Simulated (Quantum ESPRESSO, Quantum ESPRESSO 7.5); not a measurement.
## puckered GeS, 1 layer against a metal electrode, stepped through the charge of the slab

Aim: how the results for puckered GeS, 1 layer against a metal electrode change with the charge of the slab.

Main program and level: Quantum ESPRESSO 7.5; plane-wave DFT, PBE, GBRV ultrasoft pseudopotentials (geometry by pw.x at PBE-D3(BJ), GBRV ultrasoft).

### Step 1. Starting point

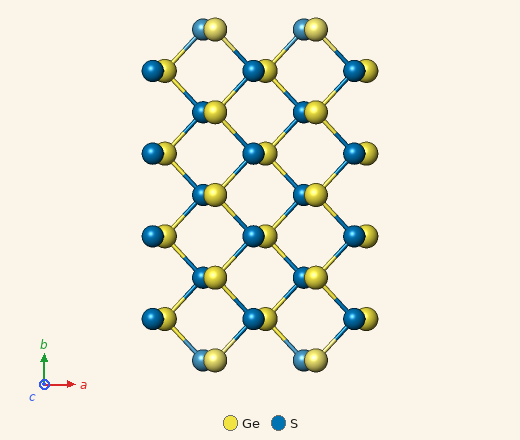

The cell as given, from above (germanium yellow, sulfur blue). 2×3×1 cells are drawn. Some periodic images of atoms are drawn too.

The cell holds 4 atoms: 2 Ge and 2 S. Its edges and angles: a = 4.470 Å, b = 3.670 Å, c = 18.440 Å, α = 90.0°, β = 90.0°, γ = 90.0°. It derives from GeS. Vacuum lies along c.

Set-up: The slab is relaxed neutral under PBE-D3(BJ), then held. ESM with bc3: vacuum below and a metal electrode about 6 Å above the top atoms. Fermi-Dirac smearing of 0.004 Ry and a dense mesh. Charges are set per cell from the starting area.

Members 2, 3, 4.5, 6, 7 and 8 took the same steps and show in the table alone.

### Step 2. Relaxing cell and ions of the reference

What the set-up leaves free in this member is relaxed.

The input, ref.relax.in:

```
&control
  prefix = 'ref.relax'
  outdir = './out'
  pseudo_dir = './pseudo'
  nstep = 80
  forc_conv_thr = 0.0004
  calculation = 'vc-relax'
  etot_conv_thr = 1e-06
/
&system
  ibrav = 0
  nat = 4
  ntyp = 2
  ecutwfc = 50
  ecutrho = 250
  vdw_corr = 'grimme-d3'
  dftd3_version = 4
  occupations = 'smearing'
  smearing = 'fd'
  degauss = 0.004
/
&electrons
  conv_thr = 1e-09
  mixing_beta = 0.4
  electron_maxstep = 120
  mixing_mode = 'plain'
/
&ions
/
&cell
  cell_dofree = '2Dxy'
  press_conv_thr = 0.3
/
ATOMIC_SPECIES
  Ge  72.6300  ge_pbe_v1.4.uspp.F.UPF
  S   32.0600  s_pbe_v1.4.uspp.F.UPF
CELL_PARAMETERS angstrom
  4.47000000000000 0.00000000000000 0.00000000000000
  0.00000000000000 3.67000000000000 0.00000000000000
  0.00000000000000 0.00000000000000 18.44000000000000
ATOMIC_POSITIONS crystal
  Ge  0.060000000000 0.000000000000 0.433839479393
  S   0.440000000000 0.500000000000 0.439262472885
  S   0.940000000000 0.000000000000 0.560737527115
  Ge  0.560000000000 0.500000000000 0.566160520607
K_POINTS automatic
  8 8 1 0 0 0
```

Command:

```sh
$ OMP_NUM_THREADS=1 mpirun -n 4 pw.x -nk 4 -in ref.relax.in > ref.relax.out
```

The program printed:

```text
Program PWSCF v.7.5 starts
[citation notice left out]

     Parallel version (MPI & OpenMP), running on       4 processor cores
     Number of MPI processes:                 4
     Threads/MPI process:                     1

     MPI processes distributed on     1 nodes
[...]
Current dimensions of program PWSCF are:
     Max number of different atomic species (ntypx) = 10
     Max number of k-points (npk) =  40000
     Max angular momentum in pseudopotentials (lmaxx) =  4
     Message from routine setup:
     using ibrav=0 with symmetry is DISCOURAGED, use correct ibrav instead

     K-points division:     npool     =       4
     Subspace diagonalization in iterative solution of the eigenvalue problem:
     a serial algorithm will be used

     G-vector sticks info
     --------------------
     sticks:   dense  smooth     PW     G-vecs:    dense   smooth      PW
     Sum        1165     933    281               136307    97521   15517

     Using Slab Decomposition

     bravais-lattice index     =            0
     lattice parameter (alat)  =       8.4471  a.u.
     unit-cell volume          =    2041.4141 (a.u.)^3
     number of atoms/cell      =            4
     number of atomic types    =            2
     number of electrons       =        40.00
     number of Kohn-Sham states=           24
     kinetic-energy cutoff     =      50.0000  Ry
     charge density cutoff     =     250.0000  Ry
     scf convergence threshold =      1.0E-09
     mixing beta               =       0.4000
     number of iterations used =            8  plain     mixing
     energy convergence thresh.=      1.0E-06
     force convergence thresh. =      4.0E-04
     press convergence thresh. =      3.0E-01
     Exchange-correlation=  SLA  PW   PBX  PBC
                           (   1   4   3   4   0   0   0)
     nstep                     =           80

     celldm(1)=   8.447076  celldm(2)=   0.000000  celldm(3)=   0.000000
     celldm(4)=   0.000000  celldm(5)=   0.000000  celldm(6)=   0.000000

     crystal axes: (cart. coord. in units of alat)
               a(1) = (   1.000000   0.000000   0.000000 )
               a(2) = (   0.000000   0.821029   0.000000 )
               a(3) = (   0.000000   0.000000   4.125280 )

     reciprocal axes: (cart. coord. in units 2 pi/alat)
               b(1) = (  1.000000  0.000000  0.000000 )
               b(2) = (  0.000000  1.217984  0.000000 )
               b(3) = (  0.000000  0.000000  0.242408 )

     PseudoPot. # 1 for Ge read from file:
     ./pseudo/ge_pbe_v1.4.uspp.F.UPF
     Pseudo is Ultrasoft + core correction, Zval = 14.0
     Generated by new atomic code, or converted to UPF format
     Using radial grid of  873 points,  6 beta functions with:
                l(1) =   0
                l(2) =   0
                l(3) =   1
                l(4) =   1
                l(5) =   2
                l(6) =   2
     Q(r) pseudized with  8 coefficients,  rinner =    1.400   1.400   1.400
                                                       1.400   1.400

     PseudoPot. # 2 for S  read from file:
     ./pseudo/s_pbe_v1.4.uspp.F.UPF
     Pseudo is Ultrasoft + core correction, Zval =  6.0
     Generated by new atomic code, or converted to UPF format
     Using radial grid of  907 points,  6 beta functions with:
                l(1) =   0
                l(2) =   0
                l(3) =   1
                l(4) =   1
                l(5) =   2
                l(6) =   2
     Q(r) pseudized with  8 coefficients,  rinner =    1.300   1.300   1.300
                                                       1.300   1.300

     atomic species   valence    mass     pseudopotential
     Ge               14.00    72.63000     Ge( 1.00)
     S                 6.00    32.06000     S ( 1.00)

      4 Sym. Ops. (no inversion) found ( 2 have fractional translation)

   Cartesian axes

     site n.     atom                  positions (alat units)
         1        Ge     tau(   1) = (   0.0600000   0.0000000   1.7897092  )
         2        S      tau(   2) = (   0.4400000   0.4105145   1.8120805  )
         3        S      tau(   3) = (   0.9400000   0.0000000   2.3131991  )
         4        Ge     tau(   4) = (   0.5600000   0.4105145   2.3355705  )

     --------------------------------------------
     DFT-D3 Dispersion Correction (3-body terms):
     --------------------------------------------
       Reference C6 values for interpolation:

         atom   Coordination number   C6
         S          0.000           268.01
         S          0.995           261.99
         S          1.990           251.62
         Ge         0.000           727.09
         Ge         0.943           633.70
         Ge         1.945           573.31
         Ge         2.919           459.90
         Ge         3.897           360.58

       Values used:

         atom   Coordination number  R0_AB[au]  C6      C8
         Ge         3.043            3.649    455.00  41906.76
         S          2.970            3.128    251.62  12327.26
         S          2.970            3.128    251.62  12327.26
         Ge         3.043            3.649    455.00  41906.76

         Molecular C6 ( Ry / a.u.^6 ) =      5514.12

     number of k points=    25  Fermi-Dirac smearing, width (Ry)=  0.0040
                       cart. coord. in units 2pi/alat
        k(    1) = (   0.0000000   0.0000000   0.0000000), wk =   0.0312500
        k(    2) = (   0.0000000   0.1522480   0.0000000), wk =   0.0625000
        k(    3) = (   0.0000000   0.3044959   0.0000000), wk =   0.0625000
        k(    4) = (   0.0000000   0.4567439   0.0000000), wk =   0.0625000
        k(    5) = (   0.0000000  -0.6089918   0.0000000), wk =   0.0312500
        k(    6) = (   0.1250000   0.0000000   0.0000000), wk =   0.0625000
        k(    7) = (   0.1250000   0.1522480   0.0000000), wk =   0.1250000
        k(    8) = (   0.1250000   0.3044959   0.0000000), wk =   0.1250000
        k(    9) = (   0.1250000   0.4567439   0.0000000), wk =   0.1250000
        k(   10) = (   0.1250000  -0.6089918   0.0000000), wk =   0.0625000
[...]
k(   25) = (  -0.5000000  -0.6089918   0.0000000), wk =   0.0312500

     Dense  grid:   136307 G-vectors     FFT dimensions: (  48,  36, 180)

     Smooth grid:    97521 G-vectors     FFT dimensions: (  40,  32, 160)

     Estimated max dynamical RAM per process >     241.37 MB

     Estimated total dynamical RAM >     865.63 MB

     Initial potential from superposition of free atoms

     starting charge      39.9982, renormalised to      40.0000

[...]
Threshold (ethr) on eigenvalues was too large:
     Diagonalizing with lowered threshold

     Davidson diagonalization with overlap
     ethr =  1.92E-08,  avg # of iterations =  4.7

     negative rho (up, down):  3.954E-04 0.000E+00

     total cpu time spent up to now is       73.3 secs

     total energy              =    -475.62820871 Ry
     estimated scf accuracy    <       0.00000863 Ry

[...]
iteration #  7     ecut=    50.00 Ry     beta= 0.40
[...]
negative rho (up, down):  3.980E-04 0.000E+00

[...]
End of self-consistent calculation

[...]
the Fermi energy is    -0.8801 ev

!    total energy              =    -475.62821002 Ry
     estimated scf accuracy    <          3.4E-11 Ry
     smearing contrib. (-TS)   =      -0.00000000 Ry
     internal energy E=F+TS    =    -475.62821001 Ry

     The total energy is F=E-TS. E is the sum of the following terms:
     one-electron contribution =   -1439.04304921 Ry
     hartree contribution      =     738.38802835 Ry
     xc contribution           =    -133.26321005 Ry
     ewald contribution        =     358.35255556 Ry
     DFT-D3 Dispersion         =      -0.06253467 Ry

     convergence has been achieved in   7 iterations

     negative rho (up, down):  3.980E-04 0.000E+00

     Forces acting on atoms (cartesian axes, Ry/au):

     atom    1 type  1   force =     0.00275774   -0.00000000   -0.00353054
     atom    2 type  2   force =    -0.00275774   -0.00000000    0.00265741
     atom    3 type  2   force =    -0.00275774    0.00000000   -0.00265741
     atom    4 type  1   force =     0.00275774    0.00000000    0.00353054

     Total force =     0.008335     Total SCF correction =     0.000005

     Computing stress (Cartesian axis) and pressure

     negative rho (up, down):  3.980E-04 0.000E+00
          total   stress  (Ry/bohr**3)                   (kbar)     P=       -3.04
  -0.00003839   0.00000000   0.00000000           -5.65        0.00        0.00
   0.00000000  -0.00002489   0.00000000            0.00       -3.66        0.00
   0.00000000   0.00000000   0.00000129            0.00        0.00        0.19

     Energy error            =      2.8E-04 Ry
     Gradient error          =      3.5E-03 Ry/Bohr
     Cell gradient error     =      5.6E+00 kbar

     number of scf cycles    =   3
     number of bfgs steps    =   2

     enthalpy           old  =    -475.6279264578 Ry
     enthalpy           new  =    -475.6282100196 Ry

     CASE: enthalpy          _new < enthalpy          _old

     new trust radius        =       0.0190042758 bohr
     new conv_thr            =            8.8E-11 Ry

     new unit-cell volume =   2025.44579 a.u.^3 (   300.14010 Ang^3 )
     density =      1.15840 g/cm^3

CELL_PARAMETERS (angstrom)
   4.448645017   0.000000000   0.000000000
   0.000000000   3.658772058   0.000000000
   0.000000000   0.000000000  18.440000000

ATOMIC_POSITIONS (crystal)
Ge               0.0620353592       -0.0000000000        0.4334527621
S                0.4379646408        0.5000000000        0.4396108639
S                0.9379646408        0.0000000000        0.5603891361
Ge               0.5620353592        0.5000000000        0.5665472379

[...]
NEW-OLD atomic charge density approx. for the potential
     New effective cutoffs (rho, wfc):  252.28   50.47

     negative rho (up, down):  3.909E-04 0.000E+00

     total cpu time spent up to now is       94.2 secs

     per-process dynamical memory:   136.2 Mb

[...]
!    total energy              =    -475.62854727 Ry
[...]
Total force =     0.006830     Total SCF correction =     0.000028
[...]
number of bfgs steps    =   3
[...]
new trust radius        =       0.0285171244 bohr
[...]
!    total energy              =    -475.62889918 Ry
[...]
Total force =     0.007288     Total SCF correction =     0.000019
[...]
number of bfgs steps    =   4
[...]
new trust radius        =       0.0427998583 bohr
[...]
!    total energy              =    -475.62917818 Ry
[...]
Total force =     0.010684     Total SCF correction =     0.000019
[...]
number of bfgs steps    =   5
[...]
new trust radius        =       0.0207390969 bohr
[...]
!    total energy              =    -475.62931299 Ry
[...]
Total force =     0.010963     Total SCF correction =     0.000026
[...]
number of bfgs steps    =   6
[...]
new trust radius        =       0.0228234035 bohr
[...]
number of bfgs steps    =  21
[...]
new trust radius        =       0.0162919495 bohr
[...]
!    total energy              =    -475.62995338 Ry
[...]
Total force =     0.001429     Total SCF correction =     0.000008
[...]
number of bfgs steps    =  22
[...]
new trust radius        =       0.0244761348 bohr
[...]
Self-consistent Calculation

     iteration #  1     ecut=    50.00 Ry     beta= 0.40
     Davidson diagonalization with overlap
     ethr =  1.00E-06,  avg # of iterations =  4.1

     Threshold (ethr) on eigenvalues was too large:
     Diagonalizing with lowered threshold

     Davidson diagonalization with overlap
     ethr =  1.04E-08,  avg # of iterations =  5.1

     negative rho (up, down):  3.824E-04 0.000E+00

     total cpu time spent up to now is      702.0 secs

     total energy              =    -475.62997275 Ry
     estimated scf accuracy    <       0.00000388 Ry

[...]
iteration #  7     ecut=    50.00 Ry     beta= 0.40
[...]
negative rho (up, down):  3.819E-04 0.000E+00

[...]
End of self-consistent calculation

          k = 0.0000 0.0000 0.0000 ( 12219 PWs)   bands (ev):

   -25.6886 -25.6824 -25.6820 -25.6792 -25.6554 -25.6456 -25.6388 -25.6339
   -25.6282 -25.6222 -15.5993 -13.8010  -8.9875  -6.3486  -5.7069  -5.0650
    -4.5101  -3.1552  -3.0814  -1.5790   0.2277   1.4531   2.1327   2.7473

          k = 0.0000 0.1519 0.0000 ( 12201 PWs)   bands (ev):

   -25.6874 -25.6835 -25.6803 -25.6798 -25.6549 -25.6459 -25.6393 -25.6348
   -25.6275 -25.6220 -15.4785 -13.7433  -9.1320  -6.6726  -5.6207  -5.0231
    -4.6208  -3.3799  -2.8251  -1.6650   0.3566   1.8191   2.0437   2.6075

          k = 0.0000 0.3038 0.0000 ( 12202 PWs)   bands (ev):

   -25.6864 -25.6858 -25.6791 -25.6767 -25.6534 -25.6466 -25.6402 -25.6370
   -25.6257 -25.6215 -15.1309 -13.6354  -9.4905  -7.5548  -5.3157  -5.0339
    -4.4265  -3.4737  -2.5127  -1.9563   0.7475   0.7513   1.9614   2.2237

          k = 0.0000 0.4557 0.0000 ( 12220 PWs)   bands (ev):

   -25.6881 -25.6880 -25.6755 -25.6736 -25.6515 -25.6479 -25.6409 -25.6393
   -25.6234 -25.6212 -14.6118 -13.6803  -9.7137  -8.5930  -4.8792  -4.8451
    -3.9881  -3.5290  -2.3677  -2.3473   0.1397   1.1711   1.1846   1.4922

          k = 0.0000-0.6076 0.0000 ( 12216 PWs)   bands (ev):

   -25.6890 -25.6890 -25.6731 -25.6731 -25.6496 -25.6496 -25.6407 -25.6407
   -25.6217 -25.6217 -14.0514 -14.0514  -9.4060  -9.4060  -4.6300  -4.6300
    -3.7001  -3.7001  -2.4872  -2.4872   0.4102   0.4102   1.2142   1.2142

          k = 0.1295 0.0000 0.0000 ( 12203 PWs)   bands (ev):

   -25.6883 -25.6825 -25.6821 -25.6795 -25.6547 -25.6457 -25.6386 -25.6340
   -25.6280 -25.6225 -15.5222 -13.8298  -9.1579  -6.8984  -5.4347  -4.7679
    -4.4315  -3.0797  -2.7638  -1.7883   0.3896   1.5644   1.7796   2.7121

[...]
-3.8863  -3.6983  -2.6968  -2.2236   0.6472   0.7206   1.5674   1.7458
[key lines of the parts left out:]
total energy              =    -475.62997306 Ry
the Fermi energy is    -0.6739 ev
```

It took 15 min on 4 MPI ranks of Arm Neoverse V2, shared host; peak memory 1 GiB; 59 min of CPU time.

Step by step (22 of 29):

```
step  energy less that of the first step (eV)  largest force (eV/Å)  volume (Å³)
   1                                   0.0000                0.1573       302.51
   2                                  -0.0042                0.1326       301.88
   4                                  -0.0126                0.1037       300.14
   5                                  -0.0174                0.1138       298.58
   6                                  -0.0212                0.1527       296.25
   8                                  -0.0256                0.1247       293.97
   9                                  -0.0288                0.0618       292.36
  10                                  -0.0294                0.0319       292.16
  12                                  -0.0298                0.0219       292.70
  13                                  -0.0301                0.0234       292.96
  14                                  -0.0304                0.0304       293.07
  16                                  -0.0308                0.0374       292.77
  17                                  -0.0310                0.0326       292.64
  18                                  -0.0311                0.0240       292.66
  20                                  -0.0313                0.0247       293.00
  21                                  -0.0314                0.0254       293.12
  22                                  -0.0316                0.0251       293.13
  24                                  -0.0320                0.0210       292.61
  25                                  -0.0323                0.0150       291.94
  26                                  -0.0324                0.0064       291.20
  28                                  -0.0325                0.0004       291.13
  29                                  -0.0318                0.0003       291.13
```

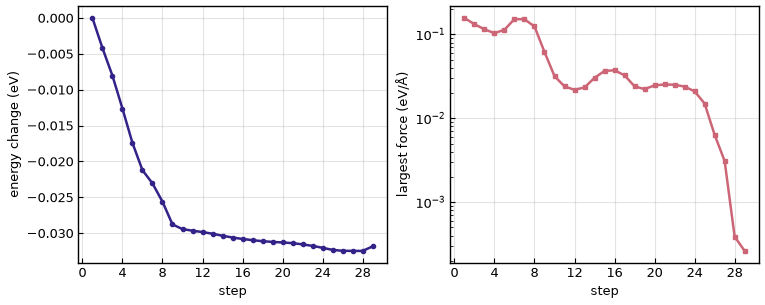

Energy and largest force along the relaxation.

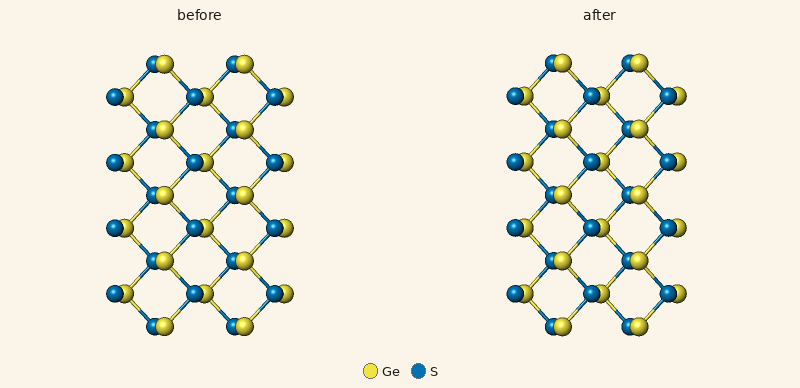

Before and after, at one scale.

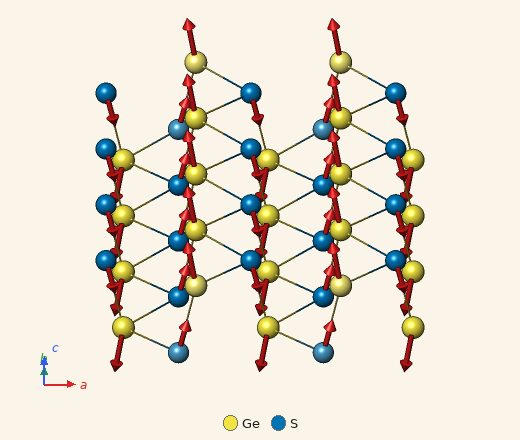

Displacements in the relaxation, exaggerated, measured against the changing cell; the longest in the cell stands for 0.06 Å. 2×3×1 cells are drawn. Some periodic images of atoms are drawn too.

```
cell as run  before  after  change
      a (Å)   4.470  4.283  -4.2 %
      b (Å)   3.670  3.687  +0.5 %
```

The atoms that moved most (Å, along periodic axes as changes of fractional coordinates times the final cell, across vacuum about the mean position):

```
atom      dx     dy      dz  length
 Ge4  -0.010  0.000   0.057   0.058
 Ge1  -0.010  0.000  -0.057   0.058
  S3   0.010  0.000  -0.041   0.042
  S2   0.010  0.000   0.041   0.042
```

 The last row is no step: it is a fresh SCF in the final cell with a new plane-wave basis, +1 meV from the row before.

Read from the output:

```
free energy  : -6471.2753 eV
Fermi energy : -0.6232 eV
```

[end of part 1 of 3]

[Logs are printed without paths, hosts, clocks, repeated set-up lines and the standing remarks that a program may print on its own settings, such as how far it seeks lower states.]

[Hosts, paths, dates, database ids (printed as entryN), source tags and the programs' standing remarks are cut or masked in the printed files.]

[Maps of the electrostatic potential energy from the unnamed code leave out the sawtooth potential of an applied field or a dipole correction, so their vacuum need not be flat; planar profiles and work functions include it.]
